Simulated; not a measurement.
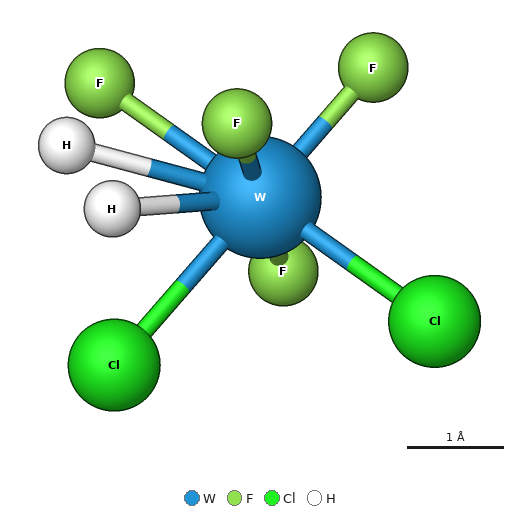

Figure 1. The input geometry (ball-and-stick view, seen at a tilt). Sticks mark near contacts. Bond lengths as drawn: Cl–W 2.39 Å, F–W 1.85 to 2.20 Å and H–W 2.02 to 2.16 Å.

# Run report: WH2Cl2F4, geometry relaxation (part 1 of 2)

- system: WH2Cl2F4
- method: RKS PBE0/def2-SVP

The input holds or restrains some coordinates. It belongs to a series of runs on one base structure; here: pulled along the bonds that form and break, towards end A.

### Input
```yaml
crystal:
  periodic: [false, false, false]
  atoms:
    - { symbol: W, position_ang: [0.0, 0.0, 0.0] }
    - { symbol: F, position_ang: [0.0, 0.0, 2.2] }
    - { symbol: F, position_ang: [1.85, 0.0, 0.0] }
    - { symbol: F, position_ang: [0.0, 1.85, 0.0] }
    - { symbol: F, position_ang: [-1.85, 0.0, 0.0] }
    - { symbol: Cl, position_ang: [0.0, -2.39, 0.0] }
    - { symbol: Cl, position_ang: [0.0, 0.0, -2.39] }
    - { symbol: H, position_ang: [1.3231, -1.3871, 0.637] }
    - { symbol: H, position_ang: [0.9736, -1.0208, 1.6302] }
basis:
  gaussian: { orbitals: def2-SVP }
hamiltonian:
  xc: pbe0
relax:
  f_tol: 0.15
  max_steps: 25
  restrain:
    - { distance: [0, 7], at: 2.92, k: 30.0 }
    - { distance: [8, 1], at: 2.12, k: 30.0 }
    - { distance: [0, 1], at: 1.85, k: 30.0 }
    - { distance: [8, 7], at: 0.66, k: 30.0 }
output:
  orbitals: {}
```

Run on 4 threads of Arm Neoverse V2, 24 GiB of memory available, shared host.

Launched with:
```bash
dft run input.yaml --threads 4 --pin off --max-ram 5120MiB --backend cpu --events-out ev --progress --plain --runs-dir out
```

### What the program printed
```
The last accepted step is kept in [file] (removed where the run ends without a failure and the disk answers)
Engine: dft, aarch64-unknown-linux-gnu
Functional definition: PBE0
  parameter a = 0.25
  parameter kappa = 0.804
  parameter beta = 0.06672455060314922
  exchange = (1 - a)*pbe_x(kappa = kappa, mu = beta*pi^2/3) + a*exact_x
  correlation = pbe_c(beta = beta)
1364 factors; integrals over basis functions are off by at most 3.9e-4 eV
mean field evaluation 1: about -37723.5884 eV, gradient 8.0e1 eV
mean field evaluation 2: about -37370.7023 eV, gradient 3.5e2 eV
mean field evaluation 4: about -37736.2398 eV, gradient 2.0e1 eV
mean field evaluation 8: about -37737.0321 eV, gradient 9.8e-1 eV
mean field evaluation 16: about -37737.1540 eV, gradient 9.8e-3 eV
mean field -37737.15396115 eV, -1386.8148289104 hartree, gradient 4.3e-5 eV, S^2 0.000000; 0 other end points of the search recorded, 0 dependent functions left out
the calculation of the forces begins
reference -37737.15401461 eV, -1386.8148308751 hartree; 43, 43 occupied and 91, 91 virtual orbitals, 1364 factors
relax step   1: F+E_penalty+E_count = -37737.15396115 eV  Δ(F+E_penalty+E_count) = +0.000e0 eV  max|allowed force component| = 2.792e0 eV/Å  E_restraint = 22.46520513 eV  max|allowed force component, restraints' pulls added| = 2.346e1 eV/Å  Δτ_max = 0.0000 Å  (42 SCF iters, accepted)
  distance W 0 - H 7 = 2.0200 Å
  distance H 8 - F 1 = 1.5214 Å
  distance W 0 - F 1 = 2.2000 Å
  distance H 8 - H 7 = 1.1148 Å
these checks for a lower state are left out or cut short: starts, cluster_reference, orbital_swaps, neighbouring_geometries, increment
1364 factors; integrals over basis functions are off by at most 4.6e-4 eV
mean field evaluation 32: about -37737.8028 eV, gradient 1.3e-2 eV
mean field -37737.80283070 eV, -1386.8386744267 hartree, gradient 5.5e-5 eV, S^2 0.000000; 0 other end points of the search recorded, 0 dependent functions left out
the calculation of the forces begins
reference -37737.80288348 eV, -1386.8386763663 hartree; 43, 43 occupied and 91, 91 virtual orbitals, 1364 factors
relax step   2: F+E_penalty+E_count = -37737.80283070 eV  Δ(F+E_penalty+E_count) = -6.489e-1 eV  max|allowed force component| = 4.580e0 eV/Å  E_restraint = 10.19929339 eV  max|allowed force component, restraints' pulls added| = 1.551e1 eV/Å  Δτ_max = 0.1949 Å  (59 SCF iters, accepted)
  distance W 0 - H 7 = 2.2843 Å
  distance H 8 - F 1 = 1.7374 Å
  distance W 0 - F 1 = 2.1123 Å
  distance H 8 - H 7 = 0.9063 Å
these checks for a lower state are left out or cut short: starts, cluster_reference, orbital_swaps, neighbouring_geometries, increment
1364 factors; integrals over basis functions are off by at most 6.6e-4 eV
mean field -37738.88055104 eV, -1386.8782799189 hartree, gradient 1.4e-5 eV, S^2 0.000000; 0 other end points of the search recorded, 0 dependent functions left out
the calculation of the forces begins
reference -37738.88060340 eV, -1386.8782818429 hartree; 43, 43 occupied and 91, 91 virtual orbitals, 1364 factors
relax step   3: F+E_penalty+E_count = -37738.88055104 eV  Δ(F+E_penalty+E_count) = -1.078e0 eV  max|allowed force component| = 5.672e0 eV/Å  E_restraint = 3.06128763 eV  max|allowed force component, restraints' pulls added| = 7.853e0 eV/Å  Δτ_max = 0.1948 Å  (61 SCF iters, accepted)
  distance W 0 - H 7 = 2.5153 Å
  distance H 8 - F 1 = 1.9924 Å
  distance W 0 - F 1 = 1.9842 Å
  distance H 8 - H 7 = 0.7376 Å
these checks for a lower state are left out or cut short: starts, cluster_reference, orbital_swaps, neighbouring_geometries, increment
1364 factors; integrals over basis functions are off by at most 7.4e-4 eV
mean field -37739.96456972 eV, -1386.9181168704 hartree, gradient 1.6e-5 eV, S^2 0.000000; 0 other end points of the search recorded, 0 dependent functions left out
the calculation of the forces begins
reference -37739.96462199 eV, -1386.9181187914 hartree; 43, 43 occupied and 91, 91 virtual orbitals, 1364 factors
relax step   4: F+E_penalty+E_count = -37739.96456972 eV  Δ(F+E_penalty+E_count) = -1.084e0 eV  max|allowed force component| = 4.120e0 eV/Å  E_restraint = 0.58689815 eV  max|allowed force component, restraints' pulls added| = 4.691e0 eV/Å  Δτ_max = 0.1948 Å  (45 SCF iters, accepted)
  distance W 0 - H 7 = 2.7337 Å
  distance H 8 - F 1 = 2.1025 Å
  distance W 0 - F 1 = 1.8982 Å
  distance H 8 - H 7 = 0.7021 Å
these checks for a lower state are left out or cut short: starts, cluster_reference, orbital_swaps, neighbouring_geometries, increment
1364 factors; integrals over basis functions are off by at most 7.4e-4 eV
mean field -37740.91423677 eV, -1386.9530164909 hartree, gradient 2.6e-5 eV, S^2 0.000000; 0 other end points of the search recorded, 0 dependent functions left out
the calculation of the forces begins
reference -37740.91428927 eV, -1386.9530184202 hartree; 43, 43 occupied and 91, 91 virtual orbitals, 1364 factors
relax step   5: F+E_penalty+E_count = -37740.91423677 eV  Δ(F+E_penalty+E_count) = -9.497e-1 eV  max|allowed force component| = 2.288e0 eV/Å  E_restraint = 0.03686555 eV  max|allowed force component, restraints' pulls added| = 2.395e0 eV/Å  Δτ_max = 0.1949 Å  (40 SCF iters, accepted)
  distance W 0 - H 7 = 2.9291 Å
  distance H 8 - F 1 = 2.1556 Å
  distance W 0 - F 1 = 1.8484 Å
  distance H 8 - H 7 = 0.6933 Å
these checks for a lower state are left out or cut short: starts, cluster_reference, orbital_swaps, neighbouring_geometries, increment
1364 factors; integrals over basis functions are off by at most 7.5e-4 eV
mean field evaluation 64: about -37741.3261 eV, gradient 9.1e-1 eV
mean field -37741.33644486 eV, -1386.9685323519 hartree, gradient 5.5e-5 eV, S^2 0.000000; 0 other end points of the search recorded, 0 dependent functions left out
the calculation of the forces begins
reference -37741.33649743 eV, -1386.9685342837 hartree; 43, 43 occupied and 91, 91 virtual orbitals, 1364 factors
relax step   6: F+E_penalty+E_count = -37741.33644486 eV  Δ(F+E_penalty+E_count) = -4.222e-1 eV  max|allowed force component| = 1.719e0 eV/Å  E_restraint = 0.07321710 eV  max|allowed force component, restraints' pulls added| = 1.790e0 eV/Å  Δτ_max = 0.1947 Å  (36 SCF iters, accepted)
  distance W 0 - H 7 = 2.9549 Å
  distance H 8 - F 1 = 2.1517 Å
  distance W 0 - F 1 = 1.8538 Å
  distance H 8 - H 7 = 0.7114 Å
these checks for a lower state are left out or cut short: starts, cluster_reference, orbital_swaps, neighbouring_geometries, increment
1364 factors; integrals over basis functions are off by at most 7.5e-4 eV
mean field -37741.52684482 eV, -1386.9755294215 hartree, gradient 2.9e-5 eV, S^2 0.000000; 0 other end points of the search recorded, 0 dependent functions left out
the calculation of the forces begins
reference -37741.52689741 eV, -1386.9755313541 hartree; 43, 43 occupied and 91, 91 virtual orbitals, 1364 factors
relax step   7: F+E_penalty+E_count = -37741.52684482 eV  Δ(F+E_penalty+E_count) = -1.904e-1 eV  max|allowed force component| = 1.436e0 eV/Å  E_restraint = 0.07283030 eV  max|allowed force component, restraints' pulls added| = 7.729e-1 eV/Å  Δτ_max = 0.2000 Å  (35 SCF iters, accepted)
  distance W 0 - H 7 = 2.9459 Å
  distance H 8 - F 1 = 2.1431 Å
  distance W 0 - F 1 = 1.8530 Å
  distance H 8 - H 7 = 0.7203 Å
these checks for a lower state are left out or cut short: starts, cluster_reference, orbital_swaps, neighbouring_geometries, increment
1364 factors; integrals over basis functions are off by at most 7.5e-4 eV
mean field -37741.56468417 eV, -1386.9769199918 hartree, gradient 1.8e-5 eV, S^2 0.000000; 0 other end points of the search recorded, 0 dependent functions left out
the calculation of the forces begins
reference -37741.56473685 eV, -1386.9769219278 hartree; 43, 43 occupied and 91, 91 virtual orbitals, 1364 factors
relax step   8: F+E_penalty+E_count = -37741.56468417 eV  Δ(F+E_penalty+E_count) = -3.784e-2 eV  max|allowed force component| = 1.588e0 eV/Å  E_restraint = 0.05484698 eV  max|allowed force component, restraints' pulls added| = 1.167e-1 eV/Å  Δτ_max = 0.1830 Å  (34 SCF iters, accepted)
  distance W 0 - H 7 = 2.9363 Å
  distance H 8 - F 1 = 2.1317 Å
  distance W 0 - F 1 = 1.8500 Å
  distance H 8 - H 7 = 0.7171 Å
1364 factors; integrals over basis functions are off by at most 7.5e-4 eV
mean field evaluation 96: about -37741.5647 eV, gradient 1.5e-2 eV
```

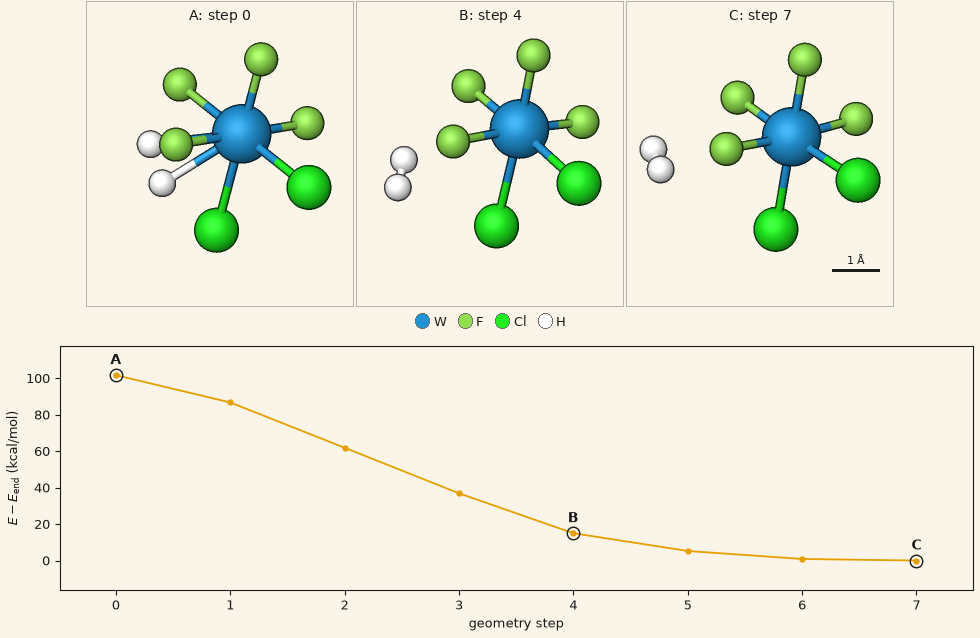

Figure 2. Frames of the restrained relaxation (ball-and-stick view, seen at a tilt) above the curves, on which the letters mark them (the first geometry is step 0 here and step 1 in the log).

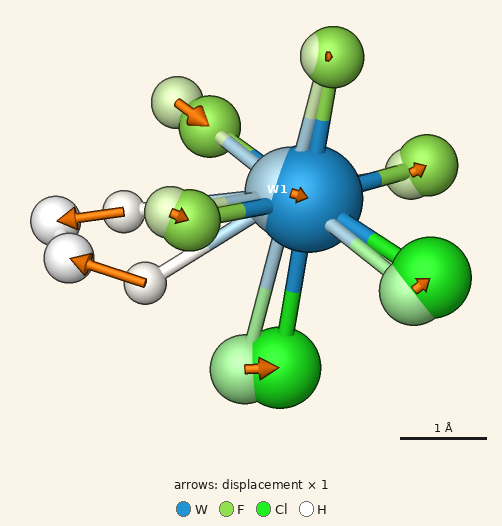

Figure 3. Start (faint) and end (solid) with the displacements as orange arrows, at true length (ball-and-stick view, seen at a tilt). The two geometries are laid on each other by the best rigid fit. After 7 geometry steps the energy has fallen by 101.7 kcal/mol. Largest force component: 2.8 eV/Å at the start, 1.6 eV/Å at the end. The largest move after the best rigid fit is that of H8, 0.97 Å. Largest moves by element: H 0.97 Å, F 0.53 Å, Cl 0.42 Å, W 0.22 Å. Distances before and after: W1–H9 2.156 → 3.144 Å, W1–H8 2.020 → 2.936 Å, H8–H9 1.115 → 0.717 Å, W1–F2 2.200 → 1.850 Å. New bonds form: H8–H9 (1.11 → 0.72 Å). Bonds break: W1–H8 (2.02 → 2.94 Å), W1–H9 (2.16 → 3.14 Å). Among the angles that change: F3–W1–F5 180.0° → 176.0°, F3–W1–Cl6 90.0° → 93.2°, F2–W1–Cl7 180.0° → 176.9°. (Atoms are counted from 1 in the order of the input.)

Run time: the PBE0/def2-SVP relaxation behind this (9 atoms in its input) took 29 s (wall time) on 4 threads of Arm Neoverse V2. The machine was shared, and the program was a development build.
